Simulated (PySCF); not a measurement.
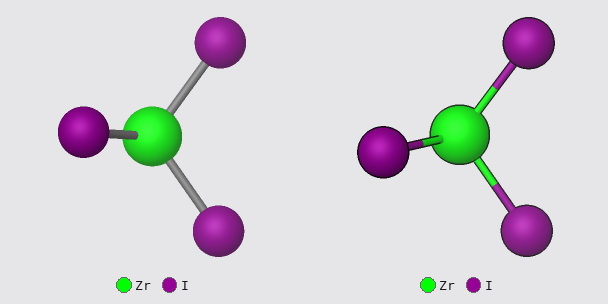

The same structure drawn twice, from different directions.

Charge +1, singlet.

Question: What is the molecular formula?

Answer: ZrI3(+), 4 atoms: 1 zirconium and 3 iodine.

Question: How many atoms are distinct by symmetry?

Answer: 2: 1 Zr, 3 I.

The parts below concern this one geometry. Atoms keep their numbers from picture to picture. The computed structure is the end point of a PBE0/def2-SVP with core potentials optimisation.

### Electronic properties

Level of theory: RKS-based PBE0, Zr def2-SVP with ECP28, I def2-SVP with ECP28; scalar-relativistic core potentials; density fitting (PySCF 2.14.0).

Question: What is the mean static polarisability?

Answer: 127.5 bohr³.

Question: Give the ideal-gas entropy at 298 K (rigid rotor, harmonic) at this level.

Answer: 393.7 J/(mol K).

Question: Give the HOMO energy (Kohn–Sham orbital) at this level.

Answer: −12.14 eV.

Question: Give the harmonic zero-point energy at this level.

Answer: 5.9 kJ/mol.

### Vibrations

Harmonic vibrations computed with RKS-based PBE0, Zr def2-SVP with ECP28, I def2-SVP with ECP28; scalar-relativistic core potentials; density fitting (PySCF 2.14.0) at a stationary point of the same level.

Question: List the wavenumbers.

Answer: 6 modes: 57, 57, 57, 225, 291, 291 cm⁻¹.

### Charges

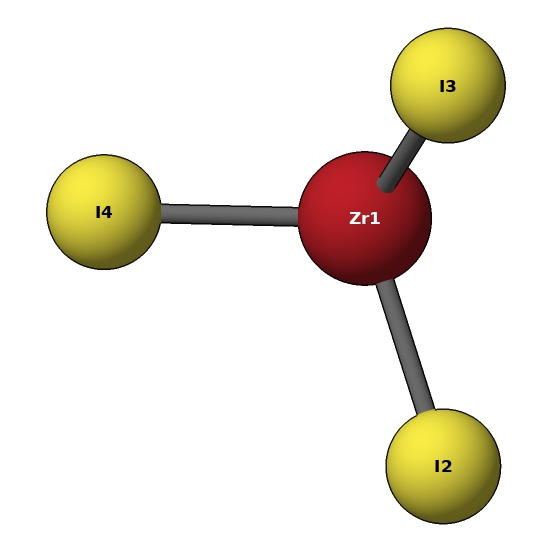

The questions are on Mulliken charges. Properties computed with RKS-based PBE0, Zr def2-SVP with ECP28, I def2-SVP with ECP28; scalar-relativistic core potentials; density fitting (PySCF 2.14.0).

List the Mulliken charges.

```tsv
atom	value (e)
Zr1	0.63
I2	0.12
I3	0.12
I4	0.12
```

Mulliken values depend strongly on the basis set and can even reverse the polarity of a bond. The search tried a few shapes and spins; others may lie lower.

Run time: the PySCF run behind this (4 atoms in its input) needed 47 s of wall time on 4 threads (processor not recorded).
